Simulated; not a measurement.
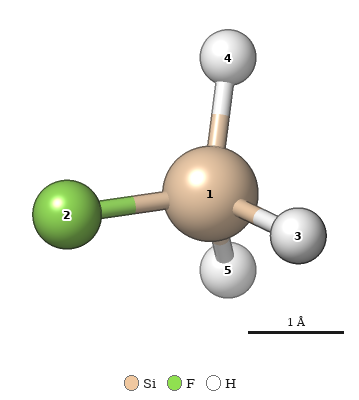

Figure 1. The starting structure (ball-and-stick view, seen at a tilt; atoms are numbered from 1 in the order of the input).

## SiH₃F: molecular dynamics (part 1 of 3)

SiH₃F, computed with RHF/def2-SVP.

It belongs to a series of runs on one base structure; here: dynamics from the start. Figures and captions count atoms from 1; the log counts them from 0 in places.

The input
```yaml
crystal:
  periodic: [false, false, false]
  atoms:
    - { symbol: Si, position_ang: [0.000277, 0.0, -0.018764] }
    - { symbol: F, position_ang: [0.0001, 0.0, 1.592393] }
    - { symbol: H, position_ang: [1.400041, 0.0, -0.480581] }
    - { symbol: H, position_ang: [-0.699509, 1.212203, -0.480824] }
    - { symbol: H, position_ang: [-0.699509, -1.212203, -0.480824] }
basis:
  gaussian: { orbitals: def2-SVP }
hamiltonian:
  xc: hf
md:
  timestep: 0.5
  n_steps: 250
  ensemble: nvt_nose_hoover
  temperature: 2000.0
  initial_velocities: maxwell_boltzmann
  seed: 357353
  nose_hoover: { tau: 50.0, chain_length: 5 }
```

Run on 1 thread of Arm Neoverse V2, 24 GiB of memory available, shared host.

Launch command:
```bash
dft run input.yaml --threads 1 --pin off --max-ram 2048MiB --backend cpu --events-out ev --progress --plain --runs-dir out
```

What the program printed
```
Engine: dft, aarch64-unknown-linux-gnu
Functional definition: HF
  exchange = exact_x
  correlation = 0
474 factors; integrals over basis functions are off by at most 4.8e-4 eV
mean field evaluation 1: about -10610.9434 eV, gradient 2.4e1 eV
mean field evaluation 2: about -10610.9437 eV, gradient 2.4e1 eV
mean field evaluation 4: about -10612.2047 eV, gradient 1.6e0 eV
mean field evaluation 8: about -10612.2159 eV, gradient 1.3e-5 eV
mean field -10612.21590188 eV, -389.9917411759 hartree, gradient 1.3e-5 eV, S^2 0.000000; 0 other end points of the search recorded, 0 dependent functions left out
the calculation of the forces begins
reference -10612.21590188 eV, -389.9917411759 hartree; 13, 13 occupied and 34, 34 virtual orbitals, 474 factors
md step     0: t =     0.00 fs  T =  2000.0 K  F+E_penalty+E_count = -10612.21590188 eV  E_kin = 0.775560 eV  conserved = -10611.44034189 eV  (22 SCF iters)
these checks for a lower state are left out or cut short: starts, cluster_reference, orbital_swaps, neighbouring_geometries, increment
474 factors; integrals over basis functions are off by at most 4.8e-4 eV
mean field -10612.20650539 eV, -389.9913958613 hartree, gradient 2.4e-5 eV, S^2 0.000000; 0 other end points of the search recorded, 0 dependent functions left out
the calculation of the forces begins
reference -10612.20650539 eV, -389.9913958613 hartree; 13, 13 occupied and 34, 34 virtual orbitals, 474 factors
md step     1: t =     0.50 fs  T =  1976.0 K  F+E_penalty+E_count = -10612.20650539 eV  E_kin = 0.766260 eV  conserved = -10611.44024610 eV  (19 SCF iters)
[... from here on the SCF iterations and repeated set-up lines of each step are left out, up to the last step ...]
md step     2: t =     1.00 fs  T =  1907.3 K  F+E_penalty+E_count = -10612.17963096 eV  E_kin = 0.739627 eV  conserved = -10611.44000707 eV  (19 SCF iters)
md step     3: t =     1.50 fs  T =  1803.1 K  F+E_penalty+E_count = -10612.13887907 eV  E_kin = 0.699221 eV  conserved = -10611.43966972 eV  (19 SCF iters)
md step     4: t =     2.00 fs  T =  1676.4 K  F+E_penalty+E_count = -10612.08934605 eV  E_kin = 0.650066 eV  conserved = -10611.43931358 eV  (19 SCF iters)
md step     5: t =     2.50 fs  T =  1540.8 K  F+E_penalty+E_count = -10612.03642761 eV  E_kin = 0.597474 eV  conserved = -10611.43902858 eV  (19 SCF iters)
md step     6: t =     3.00 fs  T =  1407.3 K  F+E_penalty+E_count = -10611.98448041 eV  E_kin = 0.545741 eV  conserved = -10611.43887765 eV  (20 SCF iters)
md step     7: t =     3.50 fs  T =  1282.2 K  F+E_penalty+E_count = -10611.93586699 eV  E_kin = 0.497221 eV  conserved = -10611.43887285 eV  (20 SCF iters)
md step     8: t =     4.00 fs  T =  1166.0 K  F+E_penalty+E_count = -10611.89076345 eV  E_kin = 0.452133 eV  conserved = -10611.43897130 eV  (19 SCF iters)
md step     9: t =     4.50 fs  T =  1055.1 K  F+E_penalty+E_count = -10611.84776400 eV  E_kin = 0.409143 eV  conserved = -10611.43910191 eV  (19 SCF iters)
md step    10: t =     5.00 fs  T =   944.8 K  F+E_penalty+E_count = -10611.80492562 eV  E_kin = 0.366371 eV  conserved = -10611.43919790 eV  (19 SCF iters)
md step    11: t =     5.50 fs  T =   831.3 K  F+E_penalty+E_count = -10611.76077122 eV  E_kin = 0.322375 eV  conserved = -10611.43922030 eV  (19 SCF iters)
md step    12: t =     6.00 fs  T =   713.7 K  F+E_penalty+E_count = -10611.71489956 eV  E_kin = 0.276753 eV  conserved = -10611.43916312 eV  (19 SCF iters)
md step    13: t =     6.50 fs  T =   593.8 K  F+E_penalty+E_count = -10611.66811239 eV  E_kin = 0.230281 eV  conserved = -10611.43904350 eV  (19 SCF iters)
md step    14: t =     7.00 fs  T =   476.3 K  F+E_penalty+E_count = -10611.62218286 eV  E_kin = 0.184694 eV  conserved = -10611.43889004 eV  (19 SCF iters)
md step    15: t =     7.50 fs  T =   367.0 K  F+E_penalty+E_count = -10611.57945278 eV  E_kin = 0.142300 eV  conserved = -10611.43872789 eV  (19 SCF iters)
md step    16: t =     8.00 fs  T =   272.3 K  F+E_penalty+E_count = -10611.54243567 eV  E_kin = 0.105586 eV  conserved = -10611.43857727 eV  (20 SCF iters)
md step    17: t =     8.50 fs  T =   198.3 K  F+E_penalty+E_count = -10611.51349849 eV  E_kin = 0.076902 eV  conserved = -10611.43845155 eV  (20 SCF iters)
md step    18: t =     9.00 fs  T =   150.2 K  F+E_penalty+E_count = -10611.49464373 eV  E_kin = 0.058248 eV  conserved = -10611.43835868 eV  (20 SCF iters)
md step    19: t =     9.50 fs  T =   131.8 K  F+E_penalty+E_count = -10611.48736536 eV  E_kin = 0.051120 eV  conserved = -10611.43830498 eV  (20 SCF iters)
md step    20: t =    10.00 fs  T =   145.5 K  F+E_penalty+E_count = -10611.49253622 eV  E_kin = 0.056405 eV  conserved = -10611.43829652 eV  (20 SCF iters)
md step    21: t =    10.50 fs  T =   191.5 K  F+E_penalty+E_count = -10611.51030162 eV  E_kin = 0.074269 eV  conserved = -10611.43833988 eV  (20 SCF iters)
md step    22: t =    11.00 fs  T =   268.3 K  F+E_penalty+E_count = -10611.53997464 eV  E_kin = 0.104051 eV  conserved = -10611.43844036 eV  (28 SCF iters)
md step    23: t =    11.50 fs  T =   371.8 K  F+E_penalty+E_count = -10611.57995986 eV  E_kin = 0.144192 eV  conserved = -10611.43859842 eV  (19 SCF iters)
md step    24: t =    12.00 fs  T =   495.7 K  F+E_penalty+E_count = -10611.62775626 eV  E_kin = 0.192234 eV  conserved = -10611.43880620 eV  (19 SCF iters)
md step    25: t =    12.50 fs  T =   631.7 K  F+E_penalty+E_count = -10611.68009429 eV  E_kin = 0.244957 eV  conserved = -10611.43904370 eV  (19 SCF iters)
md step    26: t =    13.00 fs  T =   770.3 K  F+E_penalty+E_count = -10611.73325187 eV  E_kin = 0.298693 eV  conserved = -10611.43927933 eV  (19 SCF iters)
md step    27: t =    13.50 fs  T =   902.1 K  F+E_penalty+E_count = -10611.78354857 eV  E_kin = 0.349808 eV  conserved = -10611.43947432 eV  (19 SCF iters)
md step    28: t =    14.00 fs  T =  1019.4 K  F+E_penalty+E_count = -10611.82795240 eV  E_kin = 0.395304 eV  conserved = -10611.43958929 eV  (19 SCF iters)
md step    29: t =    14.50 fs  T =  1117.6 K  F+E_penalty+E_count = -10611.86466906 eV  E_kin = 0.433398 eV  conserved = -10611.43959922 eV  (19 SCF iters)
md step    30: t =    15.00 fs  T =  1196.2 K  F+E_penalty+E_count = -10611.89351044 eV  E_kin = 0.463878 eV  conserved = -10611.43950608 eV  (19 SCF iters)
md step    31: t =    15.50 fs  T =  1258.6 K  F+E_penalty+E_count = -10611.91584897 eV  E_kin = 0.488059 eV  conserved = -10611.43934622 eV  (19 SCF iters)
md step    32: t =    16.00 fs  T =  1310.6 K  F+E_penalty+E_count = -10611.93406358 eV  E_kin = 0.508241 eV  conserved = -10611.43918291 eV  (19 SCF iters)
md step    33: t =    16.50 fs  T =  1358.5 K  F+E_penalty+E_count = -10611.95059426 eV  E_kin = 0.526786 eV  conserved = -10611.43908336 eV  (19 SCF iters)
md step    34: t =    17.00 fs  T =  1405.8 K  F+E_penalty+E_count = -10611.96694608 eV  E_kin = 0.545156 eV  conserved = -10611.43908925 eV  (19 SCF iters)
md step    35: t =    17.50 fs  T =  1452.6 K  F+E_penalty+E_count = -10611.98306990 eV  E_kin = 0.563304 eV  conserved = -10611.43919679 eV  (19 SCF iters)
md step    36: t =    18.00 fs  T =  1494.9 K  F+E_penalty+E_count = -10611.99740042 eV  E_kin = 0.579707 eV  conserved = -10611.43936208 eV  (19 SCF iters)
md step    37: t =    18.50 fs  T =  1526.6 K  F+E_penalty+E_count = -10612.00749968 eV  E_kin = 0.591977 eV  conserved = -10611.43952194 eV  (19 SCF iters)
md step    38: t =    19.00 fs  T =  1541.5 K  F+E_penalty+E_count = -10612.01098289 eV  E_kin = 0.597762 eV  conserved = -10611.43962352 eV  (19 SCF iters)
md step    39: t =    19.50 fs  T =  1535.7 K  F+E_penalty+E_count = -10612.00631386 eV  E_kin = 0.595522 eV  conserved = -10611.43964106 eV  (19 SCF iters)
md step    40: t =    20.00 fs  T =  1508.4 K  F+E_penalty+E_count = -10611.99321046 eV  E_kin = 0.584938 eV  conserved = -10611.43957793 eV  (19 SCF iters)
md step    41: t =    20.50 fs  T =  1461.9 K  F+E_penalty+E_count = -10611.97262141 eV  E_kin = 0.566905 eV  conserved = -10611.43945545 eV  (19 SCF iters)
md step    42: t =    21.00 fs  T =  1400.9 K  F+E_penalty+E_count = -10611.94641325 eV  E_kin = 0.543234 eV  conserved = -10611.43930274 eV  (19 SCF iters)
md step    43: t =    21.50 fs  T =  1331.3 K  F+E_penalty+E_count = -10611.91694264 eV  E_kin = 0.516237 eV  conserved = -10611.43914508 eV  (19 SCF iters)
md step    44: t =    22.00 fs  T =  1259.3 K  F+E_penalty+E_count = -10611.88666708 eV  E_kin = 0.488344 eV  conserved = -10611.43900073 eV  (19 SCF iters)
md step    45: t =    22.50 fs  T =  1190.9 K  F+E_penalty+E_count = -10611.85786109 eV  E_kin = 0.461820 eV  conserved = -10611.43887946 eV  (19 SCF iters)
md step    46: t =    23.00 fs  T =  1131.0 K  F+E_penalty+E_count = -10611.83244805 eV  E_kin = 0.438592 eV  conserved = -10611.43878619 eV  (20 SCF iters)
md step    47: t =    23.50 fs  T =  1083.5 K  F+E_penalty+E_count = -10611.81190980 eV  E_kin = 0.420157 eV  conserved = -10611.43872350 eV  (20 SCF iters)
md step    48: t =    24.00 fs  T =  1050.9 K  F+E_penalty+E_count = -10611.79723216 eV  E_kin = 0.407520 eV  conserved = -10611.43869543 eV  (19 SCF iters)
md step    49: t =    24.50 fs  T =  1034.4 K  F+E_penalty+E_count = -10611.78884576 eV  E_kin = 0.401137 eV  conserved = -10611.43870587 eV  (20 SCF iters)
md step    50: t =    25.00 fs  T =  1033.7 K  F+E_penalty+E_count = -10611.78655988 eV  E_kin = 0.400842 eV  conserved = -10611.43875882 eV  (20 SCF iters)
md step    51: t =    25.50 fs  T =  1046.5 K  F+E_penalty+E_count = -10611.78950352 eV  E_kin = 0.405794 eV  conserved = -10611.43885519 eV  (20 SCF iters)
md step    52: t =    26.00 fs  T =  1068.8 K  F+E_penalty+E_count = -10611.79611709 eV  E_kin = 0.414461 eV  conserved = -10611.43898962 eV  (27 SCF iters)
md step    53: t =    26.50 fs  T =  1095.2 K  F+E_penalty+E_count = -10611.80424045 eV  E_kin = 0.424713 eV  conserved = -10611.43914882 eV  (19 SCF iters)
md step    54: t =    27.00 fs  T =  1119.3 K  F+E_penalty+E_count = -10611.81132661 eV  E_kin = 0.434028 eV  conserved = -10611.43931101 eV  (19 SCF iters)
md step    55: t =    27.50 fs  T =  1134.2 K  F+E_penalty+E_count = -10611.81478323 eV  E_kin = 0.439830 eV  conserved = -10611.43944765 eV  (19 SCF iters)
md step    56: t =    28.00 fs  T =  1134.5 K  F+E_penalty+E_count = -10611.81241069 eV  E_kin = 0.439926 eV  conserved = -10611.43952825 eV  (19 SCF iters)
md step    57: t =    28.50 fs  T =  1116.5 K  F+E_penalty+E_count = -10611.80286967 eV  E_kin = 0.432964 eV  conserved = -10611.43952777 eV  (19 SCF iters)
md step    58: t =    29.00 fs  T =  1080.1 K  F+E_penalty+E_count = -10611.78607403 eV  E_kin = 0.418830 eV  conserved = -10611.43943299 eV  (19 SCF iters)
md step    59: t =    29.50 fs  T =  1028.5 K  F+E_penalty+E_count = -10611.76338708 eV  E_kin = 0.398836 eV  conserved = -10611.43925202 eV  (19 SCF iters)
md step    60: t =    30.00 fs  T =   968.6 K  F+E_penalty+E_count = -10611.73749187 eV  E_kin = 0.375604 eV  conserved = -10611.43901873 eV  (19 SCF iters)
md step    61: t =    30.50 fs  T =   909.2 K  F+E_penalty+E_count = -10611.71187558 eV  E_kin = 0.352551 eV  conserved = -10611.43878765 eV  (19 SCF iters)
md step    62: t =    31.00 fs  T =   859.0 K  F+E_penalty+E_count = -10611.69000652 eV  E_kin = 0.333097 eV  conserved = -10611.43861778 eV  (19 SCF iters)
md step    63: t =    31.50 fs  T =   824.7 K  F+E_penalty+E_count = -10611.67444490 eV  E_kin = 0.319787 eV  conserved = -10611.43855095 eV  (19 SCF iters)
md step    64: t =    32.00 fs  T =   808.9 K  F+E_penalty+E_count = -10611.66620960 eV  E_kin = 0.313678 eV  conserved = -10611.43859351 eV  (19 SCF iters)
md step    65: t =    32.50 fs  T =   810.2 K  F+E_penalty+E_count = -10611.66465237 eV  E_kin = 0.314194 eV  conserved = -10611.43871776 eV  (19 SCF iters)
md step    66: t =    33.00 fs  T =   823.9 K  F+E_penalty+E_count = -10611.66785561 eV  E_kin = 0.319507 eV  conserved = -10611.43887453 eV  (19 SCF iters)
md step    67: t =    33.50 fs  T =   843.9 K  F+E_penalty+E_count = -10611.67335701 eV  E_kin = 0.327231 eV  conserved = -10611.43901462 eV  (19 SCF iters)
md step    68: t =    34.00 fs  T =   864.3 K  F+E_penalty+E_count = -10611.67889300 eV  E_kin = 0.335148 eV  conserved = -10611.43910515 eV  (20 SCF iters)
md step    69: t =    34.50 fs  T =   881.2 K  F+E_penalty+E_count = -10611.68291676 eV  E_kin = 0.341718 eV  conserved = -10611.43913452 eV  (20 SCF iters)
md step    70: t =    35.00 fs  T =   893.0 K  F+E_penalty+E_count = -10611.68480122 eV  E_kin = 0.346299 eV  conserved = -10611.43910888 eV  (20 SCF iters)
md step    71: t =    35.50 fs  T =   900.2 K  F+E_penalty+E_count = -10611.68477364 eV  E_kin = 0.349087 eV  conserved = -10611.43904405 eV  (19 SCF iters)
md step    72: t =    36.00 fs  T =   904.9 K  F+E_penalty+E_count = -10611.68369660 eV  E_kin = 0.350920 eV  conserved = -10611.43895655 eV  (19 SCF iters)
md step    73: t =    36.50 fs  T =   910.4 K  F+E_penalty+E_count = -10611.68281226 eV  E_kin = 0.353022 eV  conserved = -10611.43886112 eV  (19 SCF iters)
md step    74: t =    37.00 fs  T =   920.1 K  F+E_penalty+E_count = -10611.68351335 eV  E_kin = 0.356784 eV  conserved = -10611.43876899 eV  (19 SCF iters)
md step    75: t =    37.50 fs  T =   937.6 K  F+E_penalty+E_count = -10611.68716533 eV  E_kin = 0.363585 eV  conserved = -10611.43868721 eV  (19 SCF iters)
md step    76: t =    38.00 fs  T =   966.2 K  F+E_penalty+E_count = -10611.69497485 eV  E_kin = 0.374657 eV  conserved = -10611.43862315 eV  (20 SCF iters)
md step    77: t =    38.50 fs  T =  1008.2 K  F+E_penalty+E_count = -10611.70787332 eV  E_kin = 0.390968 eV  conserved = -10611.43858313 eV  (20 SCF iters)
md step    78: t =    39.00 fs  T =  1065.3 K  F+E_penalty+E_count = -10611.72640936 eV  E_kin = 0.413114 eV  conserved = -10611.43857313 eV  (20 SCF iters)
md step    79: t =    39.50 fs  T =  1137.8 K  F+E_penalty+E_count = -10611.75064749 eV  E_kin = 0.441211 eV  conserved = -10611.43859769 eV  (19 SCF iters)
md step    80: t =    40.00 fs  T =  1224.4 K  F+E_penalty+E_count = -10611.78009128 eV  E_kin = 0.474817 eV  conserved = -10611.43865889 eV  (19 SCF iters)
md step    81: t =    40.50 fs  T =  1322.7 K  F+E_penalty+E_count = -10611.81365343 eV  E_kin = 0.512898 eV  conserved = -10611.43875387 eV  (22 SCF iters)
md step    82: t =    41.00 fs  T =  1428.3 K  F+E_penalty+E_count = -10611.84969638 eV  E_kin = 0.553864 eV  conserved = -10611.43887491 eV  (19 SCF iters)
md step    83: t =    41.50 fs  T =  1536.1 K  F+E_penalty+E_count = -10611.88615042 eV  E_kin = 0.595676 eV  conserved = -10611.43900943 eV  (19 SCF iters)
md step    84: t =    42.00 fs  T =  1640.2 K  F+E_penalty+E_count = -10611.92070784 eV  E_kin = 0.636045 eV  conserved = -10611.43914005 eV  (19 SCF iters)
md step    85: t =    42.50 fs  T =  1734.7 K  F+E_penalty+E_count = -10611.95108448 eV  E_kin = 0.672680 eV  conserved = -10611.43924675 eV  (19 SCF iters)
md step    86: t =    43.00 fs  T =  1814.4 K  F+E_penalty+E_count = -10611.97532531 eV  E_kin = 0.703599 eV  conserved = -10611.43931067 eV  (20 SCF iters)
md step    87: t =    43.50 fs  T =  1875.9 K  F+E_penalty+E_count = -10611.99210252 eV  E_kin = 0.727424 eV  conserved = -10611.43931786 eV  (20 SCF iters)
md step    88: t =    44.00 fs  T =  1917.6 K  F+E_penalty+E_count = -10612.00092896 eV  E_kin = 0.743594 eV  conserved = -10611.43926776 eV  (20 SCF iters)
md step    89: t =    44.50 fs  T =  1940.2 K  F+E_penalty+E_count = -10612.00217961 eV  E_kin = 0.752389 eV  conserved = -10611.43917841 eV  (20 SCF iters)
md step    90: t =    45.00 fs  T =  1946.2 K  F+E_penalty+E_count = -10611.99685022 eV  E_kin = 0.754702 eV  conserved = -10611.43908207 eV  (20 SCF iters)
md step    91: t =    45.50 fs  T =  1938.2 K  F+E_penalty+E_count = -10611.98609342 eV  E_kin = 0.751588 eV  conserved = -10611.43901669 eV  (20 SCF iters)
md step    92: t =    46.00 fs  T =  1918.0 K  F+E_penalty+E_count = -10611.97068573 eV  E_kin = 0.743747 eV  conserved = -10611.43900698 eV  (20 SCF iters)
md step    93: t =    46.50 fs  T =  1885.5 K  F+E_penalty+E_count = -10611.95066815 eV  E_kin = 0.731173 eV  conserved = -10611.43905306 eV  (20 SCF iters)
md step    94: t =    47.00 fs  T =  1839.0 K  F+E_penalty+E_count = -10611.92533028 eV  E_kin = 0.713128 eV  conserved = -10611.43913018 eV  (20 SCF iters)
md step    95: t =    47.50 fs  T =  1775.4 K  F+E_penalty+E_count = -10611.89354513 eV  E_kin = 0.688462 eV  conserved = -10611.43920120 eV  (19 SCF iters)
md step    96: t =    48.00 fs  T =  1692.0 K  F+E_penalty+E_count = -10611.85428730 eV  E_kin = 0.656111 eV  conserved = -10611.43923307 eV  (19 SCF iters)
md step    97: t =    48.50 fs  T =  1587.4 K  F+E_penalty+E_count = -10611.80710391 eV  E_kin = 0.615557 eV  conserved = -10611.43920871 eV  (20 SCF iters)
md step    98: t =    49.00 fs  T =  1462.4 K  F+E_penalty+E_count = -10611.75236978 eV  E_kin = 0.567093 eV  conserved = -10611.43912770 eV  (20 SCF iters)
md step    99: t =    49.50 fs  T =  1319.9 K  F+E_penalty+E_count = -10611.69129554 eV  E_kin = 0.511837 eV  conserved = -10611.43900305 eV  (20 SCF iters)
md step   100: t =    50.00 fs  T =  1164.5 K  F+E_penalty+E_count = -10611.62575529 eV  E_kin = 0.451581 eV  conserved = -10611.43885129 eV  (20 SCF iters)
md step   101: t =    50.50 fs  T =  1002.0 K  F+E_penalty+E_count = -10611.55805429 eV  E_kin = 0.388571 eV  conserved = -10611.43868618 eV  (20 SCF iters)
md step   102: t =    51.00 fs  T =   838.9 K  F+E_penalty+E_count = -10611.49072860 eV  E_kin = 0.325306 eV  conserved = -10611.43851700 eV  (19 SCF iters)
md step   103: t =    51.50 fs  T =   681.9 K  F+E_penalty+E_count = -10611.42641235 eV  E_kin = 0.264418 eV  conserved = -10611.43834796 eV  (19 SCF iters)
md step   104: t =    52.00 fs  T =   537.9 K  F+E_penalty+E_count = -10611.36776132 eV  E_kin = 0.208583 eV  conserved = -10611.43818378 eV  (28 SCF iters)
md step   105: t =    52.50 fs  T =   413.8 K  F+E_penalty+E_count = -10611.31737287 eV  E_kin = 0.160447 eV  conserved = -10611.43803219 eV  (20 SCF iters)
md step   106: t =    53.00 fs  T =   315.9 K  F+E_penalty+E_count = -10611.27765232 eV  E_kin = 0.122487 eV  conserved = -10611.43790798 eV  (20 SCF iters)
md step   107: t =    53.50 fs  T =   249.6 K  F+E_penalty+E_count = -10611.25058932 eV  E_kin = 0.096794 eV  conserved = -10611.43782813 eV  (20 SCF iters)
md step   108: t =    54.00 fs  T =   218.7 K  F+E_penalty+E_count = -10611.23748067 eV  E_kin = 0.084790 eV  conserved = -10611.43780969 eV  (20 SCF iters)
md step   109: t =    54.50 fs  T =   224.3 K  F+E_penalty+E_count = -10611.23866847 eV  E_kin = 0.086971 eV  conserved = -10611.43786148 eV  (20 SCF iters)
md step   110: t =    55.00 fs  T =   265.0 K  F+E_penalty+E_count = -10611.25340655 eV  E_kin = 0.102765 eV  conserved = -10611.43797809 eV  (20 SCF iters)
md step   111: t =    55.50 fs  T =   336.8 K  F+E_penalty+E_count = -10611.27994570 eV  E_kin = 0.130610 eV  conserved = -10611.43813719 eV  (20 SCF iters)
md step   112: t =    56.00 fs  T =   433.9 K  F+E_penalty+E_count = -10611.31587359 eV  E_kin = 0.168276 eV  conserved = -10611.43830248 eV  (19 SCF iters)
md step   113: t =    56.50 fs  T =   550.3 K  F+E_penalty+E_count = -10611.35866827 eV  E_kin = 0.213403 eV  conserved = -10611.43843222 eV  (19 SCF iters)
md step   114: t =    57.00 fs  T =   681.2 K  F+E_penalty+E_count = -10611.40634244 eV  E_kin = 0.264138 eV  conserved = -10611.43848847 eV  (19 SCF iters)
md step   115: t =    57.50 fs  T =   824.4 K  F+E_penalty+E_count = -10611.45800312 eV  E_kin = 0.319683 eV  conserved = -10611.43845434 eV  (19 SCF iters)
md step   116: t =    58.00 fs  T =   981.3 K  F+E_penalty+E_count = -10611.51408798 eV  E_kin = 0.380534 eV  conserved = -10611.43834817 eV  (19 SCF iters)
md step   117: t =    58.50 fs  T =  1155.8 K  F+E_penalty+E_count = -10611.57606269 eV  E_kin = 0.448181 eV  conserved = -10611.43823085 eV  (19 SCF iters)
md step   118: t =    59.00 fs  T =  1351.8 K  F+E_penalty+E_count = -10611.64549811 eV  E_kin = 0.524212 eV  conserved = -10611.43819187 eV  (19 SCF iters)
md step   119: t =    59.50 fs  T =  1570.5 K  F+E_penalty+E_count = -10611.72274963 eV  E_kin = 0.609013 eV  conserved = -10611.43831228 eV  (19 SCF iters)
md step   120: t =    60.00 fs  T =  1806.8 K  F+E_penalty+E_count = -10611.80578889 eV  E_kin = 0.700628 eV  conserved = -10611.43861764 eV  (19 SCF iters)
md step   121: t =    60.50 fs  T =  2048.5 K  F+E_penalty+E_count = -10611.88984099 eV  E_kin = 0.794379 eV  conserved = -10611.43905681 eV  (19 SCF iters)
md step   122: t =    61.00 fs  T =  2278.5 K  F+E_penalty+E_count = -10611.96814319 eV  E_kin = 0.883572 eV  conserved = -10611.43951965 eV  (19 SCF iters)
md step   123: t =    61.50 fs  T =  2478.3 K  F+E_penalty+E_count = -10612.03355654 eV  E_kin = 0.961047 eV  conserved = -10611.43988686 eV  (19 SCF iters)
```

Time and hardware: the run behind this (5 atoms in its input) took 50 s (wall time) on one thread of Arm Neoverse V2. The machine was shared with other jobs. The program was a development build.
